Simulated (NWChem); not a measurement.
# OP (Phosphorus monoxide) at CASSCF(3,3)/MIDI!

We compute energy and gradient of OP (Phosphorus monoxide). 

Program for the calculation: NWChem 7.3.0.

### Step 1. The molecule

The species is OP (2 atoms), typed as a doublet with charge 0. As SMILES, `O=[P]`. The shape comes from GFN2-xTB, which is rough for such elements, and wasn't checked as a minimum.

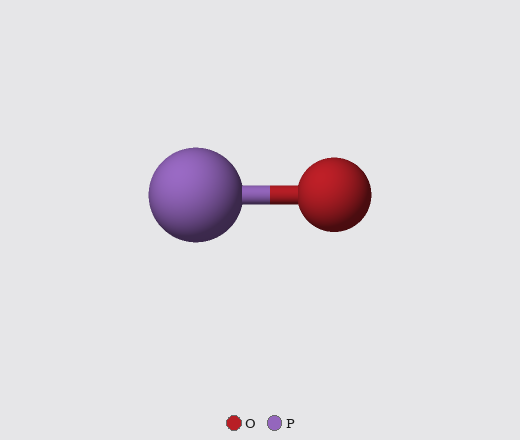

Viewed from a chosen angle; oxygen red, phosphorus purple.

### Step 2. Energy and gradient at CASSCF(3,3)/MIDI!

Contents of sp.nw:

```
echo
start sp
title "OP"
memory total 2200 mb
charge 0

geometry noautosym nocenter noautoz
 O      0.000000     0.000000     0.000000
 P      0.000000     0.000000     1.455090
end

basis spherical
 * library "midi!"
end

scf
 doublet
 rohf
 thresh 1e-05
 maxiter 60
 direct
end

mcscf
 active 3
 actelec 3
 multiplicity 2
 maxiter 50
end

task mcscf gradient
```

Run with:

```console
$ nwchem sp.nw > sp.out
```

Output:

```text
============================== echo of input deck ==============================
echo
start sp
title "OP"
memory total 2200 mb
charge 0

geometry noautosym nocenter noautoz
 O      0.000000     0.000000     0.000000
 P      0.000000     0.000000     1.455090
end

basis spherical
 * library "midi!"
end

scf
 doublet
 rohf
 thresh 1e-05
 maxiter 60
 direct
end

mcscf
 active 3
 actelec 3
 multiplicity 2
 maxiter 50
end

task mcscf gradient
================================================================================

             Northwest Computational Chemistry Package (NWChem) 7.3.0
             --------------------------------------------------------

           Job information
           ---------------

    nwchem branch   = 7.3.0
    use scalapack   = T
    input           = sp.nw
    prefix          = sp.
    data base       = ./sp.db
    status          = startup
    nproc           =        1

           Memory information
           ------------------

    heap     =     72089600 doubles =      550.0 Mbytes
    stack    =     72089597 doubles =      550.0 Mbytes
    global   =    144179200 doubles =     1100.0 Mbytes (distinct from heap & stack)
    total    =    288358397 doubles =     2200.0 Mbytes
    verify   = yes
    hardfail = no

           Directory information
           ---------------------

  0 permanent = .
  0 scratch   = .

                                NWChem Input Module
                                -------------------

                                        OP
                                        --

 Scaling coordinates for geometry "geometry" by  1.889725989
 (inverse scale =  0.529177249)

                             Geometry "geometry" -> ""
                             -------------------------

 Output coordinates in angstroms (scale by  1.889725989 to convert to a.u.)

  No.       Tag          Charge          X              Y              Z
 ---- ---------------- ---------- -------------- -------------- --------------
    1 O                    8.0000     0.00000000     0.00000000     0.00000000
    2 P                   15.0000     0.00000000     0.00000000     1.45509000

      Atomic Mass
      -----------

      O                 15.994910
      P                 30.973760

 Effective nuclear repulsion energy (a.u.)      43.6407850236

            Nuclear Dipole moment (a.u.)
            ----------------------------
        X                 Y               Z
 ---------------- ---------------- ----------------
     0.0000000000     0.0000000000    41.2458208308

            XYZ format geometry
            -------------------
     2
 geometry
 O                     0.00000000     0.00000000     0.00000000
 P                     0.00000000     0.00000000     1.45509000

 ==============================================================================
                                internuclear distances
 ------------------------------------------------------------------------------
       center one      |      center two      | atomic units |  angstroms
 ------------------------------------------------------------------------------
    2 P                |   1 O                |     2.74972  |     1.45509
 ------------------------------------------------------------------------------
                         number of included internuclear distances:          1
 ==============================================================================

 Summary of "ao basis" -> "" (spherical)
 ------------------------------------------------------------------------------
       Tag                 Description            Shells   Functions and Types
 ---------------- ------------------------------  ------  ---------------------
 *                           midi!                    on all atoms

                      Basis "ao basis" -> "ao basis" (spherical)
                      -----
  [basis functions not shown]

 Summary of "ao basis" -> "ao basis" (spherical)
 ------------------------------------------------------------------------------
       Tag                 Description            Shells   Functions and Types
 ---------------- ------------------------------  ------  ---------------------
 O                           midi!                   6       14   3s2p1d
 P                           midi!                   8       18   4s3p1d

                            NWChem Direct MCSCF Module
                            --------------------------

                                        OP

     -----------------------------------
       Basis functions:             32
       Inactive shells:             10
       Active shells:                3
       Active electrons:             3
       Symmetry:                    a
       Multiplicity:                 2
       Orbital rotations:          277
     -----------------------------------

     -----------------------------------
       E2 extrapolation:             F
       Conjugacy:                    T
       Micro CI relax:               T
       Canonical orbitals:           T
       Maximum iterations:          50
       Converge threshold:    1.00E-04
       Conjugacy resets:            20
       Initial levelshift:        0.10
     -----------------------------------

      Superposition of Atomic Density Guess
      -------------------------------------

 Sum of atomic energies:        -413.31244979

      Non-variational initial energy
      ------------------------------

 Total energy =    -413.495785
 1-e energy   =    -658.430860
 2-e energy   =     201.294289
 HOMO         =      -0.089522
 LUMO         =      -0.089522

[... 43 lines left out ...]
           >>>| MCSCF energy:         -413.400733390530
[... 1 line left out ...]
     --- Warning:    1 Hessian diagonals < 0.05 ---
[... 56 lines left out ...]
           >>>| MCSCF energy:         -413.461869991798
[... 1 line left out ...]
     --- Warning:    2 Hessian diagonals < 0.05 ---
[... 125 lines left out ...]
           >>>| MCSCF energy:         -413.470510232000
[... 79 lines left out ...]
           >>>| MCSCF energy:         -413.471033060836
[... 1 line left out ...]
     --- Warning:    1 Hessian diagonals < 0.05 ---
[... 55 lines left out ...]
           >>>| MCSCF energy:         -413.471046826487
[... 1 line left out ...]
     --- Warning:    1 Hessian diagonals < 0.05 ---
[... 55 lines left out ...]
           >>>| MCSCF energy:         -413.471046996236
[... 1 line left out ...]
     --- Warning:    1 Hessian diagonals < 0.05 ---
[... 55 lines left out ...]
           >>>| MCSCF energy:         -413.471047029566
[... 3 lines left out ...]
            MCSCF Converged
[... 38 lines left out ...]
          Converged CI vector
[... 27 lines left out ...]
          Natural orbital occupation numbers
[... 38 lines left out ...]
       Final MCSCF results
[... 2 lines left out ...]
       Total MCSCF energy =   -413.471047029557
[... 4 lines left out ...]
                        Analysis of MCSCF natural orbitals
[... 85 lines left out ...]
 Vector   13  Occ=3.014791D-02  E=-5.693510D-03  Symmetry=a
              MO Center=  1.2D-15, -9.5D-17,  1.7D+00, r^2= 1.5D+00
   Bfn.  Coefficient  Atom+Function         Bfn.  Coefficient  Atom+Function
  ----- ------------  ---------------      ----- ------------  ---------------
    22      0.725174  2 P  px                23     -0.477050  2 P  py
    31     -0.392753  2 P  d  1              29     -0.258369  2 P  d -1
    19     -0.209425  2 P  px                 4     -0.155014  1 O  px

 Vector   14  Occ=0.000000D+00  E= 1.741547D-01  Symmetry=a
              MO Center=  2.9D-16, -2.7D-16,  1.5D+00, r^2= 4.0D+00
   Bfn.  Coefficient  Atom+Function         Bfn.  Coefficient  Atom+Function
  ----- ------------  ---------------      ----- ------------  ---------------
    27      1.125107  2 P  pz                 3      0.806474  1 O  s
    18     -0.605679  2 P  s                  9      0.255101  1 O  pz
    24      0.178524  2 P  pz

 Vector   15  Occ=0.000000D+00  E= 3.687852D-01  Symmetry=a
              MO Center= -1.4D-14,  8.5D-15,  1.5D+00, r^2= 4.8D+00
   Bfn.  Coefficient  Atom+Function         Bfn.  Coefficient  Atom+Function
  ----- ------------  ---------------      ----- ------------  ---------------
    25      1.102189  2 P  px                22     -0.790641  2 P  px
    26     -0.727453  2 P  py                23      0.522183  2 P  py
    19      0.162043  2 P  px

 Vector   16  Occ=0.000000D+00  E= 3.707330D-01  Symmetry=a
              MO Center=  1.9D-15,  2.4D-15,  1.5D+00, r^2= 4.5D+00
   Bfn.  Coefficient  Atom+Function         Bfn.  Coefficient  Atom+Function
  ----- ------------  ---------------      ----- ------------  ---------------
    26      1.080726  2 P  py                23     -0.932859  2 P  py
    25      0.713380  2 P  px                22     -0.615427  2 P  px
    20      0.203957  2 P  py

 Vector   17  Occ=0.000000D+00  E= 4.001861D-01  Symmetry=a
              MO Center=  1.1D-14, -1.2D-14,  2.1D+00, r^2= 2.8D+00
   Bfn.  Coefficient  Atom+Function         Bfn.  Coefficient  Atom+Function
  ----- ------------  ---------------      ----- ------------  ---------------
    18      1.655417  2 P  s                 17     -1.431358  2 P  s
    24     -0.737165  2 P  pz                27      0.543718  2 P  pz
     3     -0.179928  1 O  s                 30     -0.157348  2 P  d  0
    21      0.154924  2 P  pz

 Vector   18  Occ=0.000000D+00  E= 4.888030D-01  Symmetry=a
              MO Center=  8.3D-17,  4.2D-16,  1.4D+00, r^2= 2.0D+00
   Bfn.  Coefficient  Atom+Function         Bfn.  Coefficient  Atom+Function
  ----- ------------  ---------------      ----- ------------  ---------------
    32      0.914664  2 P  d  2              28      0.394318  2 P  d -2

 Vector   19  Occ=0.000000D+00  E= 4.889512D-01  Symmetry=a
              MO Center= -3.8D-17, -2.4D-16,  1.4D+00, r^2= 2.0D+00
   Bfn.  Coefficient  Atom+Function         Bfn.  Coefficient  Atom+Function
  ----- ------------  ---------------      ----- ------------  ---------------
    28      0.913951  2 P  d -2              32     -0.394011  2 P  d  2

 Vector   20  Occ=0.000000D+00  E= 5.061168D-01  Symmetry=a
              MO Center=  2.8D-17,  8.3D-16,  1.2D+00, r^2= 3.2D+00
   Bfn.  Coefficient  Atom+Function         Bfn.  Coefficient  Atom+Function
  ----- ------------  ---------------      ----- ------------  ---------------
    18      1.457974  2 P  s                  3     -1.118350  1 O  s
    27     -1.094263  2 P  pz                17     -1.033658  2 P  s
    30      0.909453  2 P  d  0              24      0.536549  2 P  pz
     6      0.223911  1 O  pz

 Vector   21  Occ=0.000000D+00  E= 6.149948D-01  Symmetry=a
              MO Center=  6.3D-19, -1.6D-17,  1.4D+00, r^2= 2.1D+00
   Bfn.  Coefficient  Atom+Function         Bfn.  Coefficient  Atom+Function
  ----- ------------  ---------------      ----- ------------  ---------------
    29      0.943710  2 P  d -1              31     -0.621308  2 P  d  1
     8      0.438082  1 O  py                 7      0.288495  1 O  px
     5      0.178680  1 O  py

 Vector   22  Occ=0.000000D+00  E= 6.168910D-01  Symmetry=a
              MO Center= -1.0D-15,  2.2D-16,  1.0D+00, r^2= 2.0D+00
   Bfn.  Coefficient  Atom+Function         Bfn.  Coefficient  Atom+Function
  ----- ------------  ---------------      ----- ------------  ---------------
    31      0.859337  2 P  d  1              29      0.565834  2 P  d -1
     7     -0.516418  1 O  px                 8      0.339932  1 O  py
    22      0.277723  2 P  px                 4     -0.254375  1 O  px
    25      0.192187  2 P  px                23     -0.182769  2 P  py
     5      0.167473  1 O  py

 Vector   23  Occ=0.000000D+00  E= 9.876420D-01  Symmetry=a
              MO Center= -2.3D-17,  1.5D-17,  1.2D+00, r^2= 1.8D+00
   Bfn.  Coefficient  Atom+Function         Bfn.  Coefficient  Atom+Function
  ----- ------------  ---------------      ----- ------------  ---------------
    24      1.724746  2 P  pz                 3      1.702571  1 O  s
    30     -1.432300  2 P  d  0               9      1.208891  1 O  pz
    18     -0.768300  2 P  s                 17     -0.680386  2 P  s
     2      0.412352  1 O  s                 21     -0.287913  2 P  pz
     6      0.215676  1 O  pz

 Wrote Lagrangian and 1- and 2-particle density matrices to ./sp.mcpdm

     Multipole analysis of the density
     ---------------------------------

     L   x y z        total        nuclear
     -   - - -        -----        -------
     0   0 0 0     -0.000000     23.000000

     1   1 0 0     -0.000000      0.000000
[... 8 lines of this table left out ...]
     2   0 0 2    -11.048778    113.414516

  Mulliken analysis of the total density
  --------------------------------------

    Atom       Charge   Shell Charges
 -----------   ------   -------------------------------------------------------
    1 O    8     8.53   1.99  1.00  0.87  1.97  2.66  0.04
    2 P   15    14.47   2.00  2.00  1.11  0.65  5.92  2.03  0.51  0.26

    Mulliken analysis of the active space density
    ---------------------------------------------

    Atom       Charge   Shell Charges
 -----------   ------   -------------------------------------------------------
    1 O    8     0.21   0.00  0.01 -0.00  0.13  0.08 -0.00
    2 P   15     2.79   0.00 -0.00  0.81  0.65  0.01  0.97  0.28  0.07
                              NWChem Gradients Module
                              -----------------------

                                        OP

                         MCSCF ENERGY GRADIENTS

    atom               coordinates                        gradient
                 x          y          z           x          y          z
   1 O       0.000000   0.000000   0.000000    0.000000   0.000000   0.052874
   2 P       0.000000   0.000000   2.749721   -0.000000  -0.000000  -0.052874

                 ----------------------------------------
                 |  Time  |  1-e(secs)   |  2-e(secs)   |
                 ----------------------------------------
                 |  CPU   |       0.00   |       0.10   |
                 ----------------------------------------
                 |  WALL  |       0.00   |       0.10   |
                 ----------------------------------------

 Task  times  cpu:        1.1s     wall:        1.1s
 Total times  cpu:        1.1s     wall:        1.1s
```

Run time: 1.7 s. Hardware: 1 thread of Intel Xeon 6975P-C (Granite Rapids), shared host; peak memory 0.1 GiB.

### Step 3. Summary of results

At CASSCF(3,3)/MIDI!:

```
                                               quantity          value
                                           total energy  -413.47105 Eh
dipole moment (of the density that the program reports)         2.26 D
                               largest force on an atom     2.719 eV/Å
```

What this shows: The largest force is 2.72 eV/Å: the shape isn't a stationary point for this species at this level.
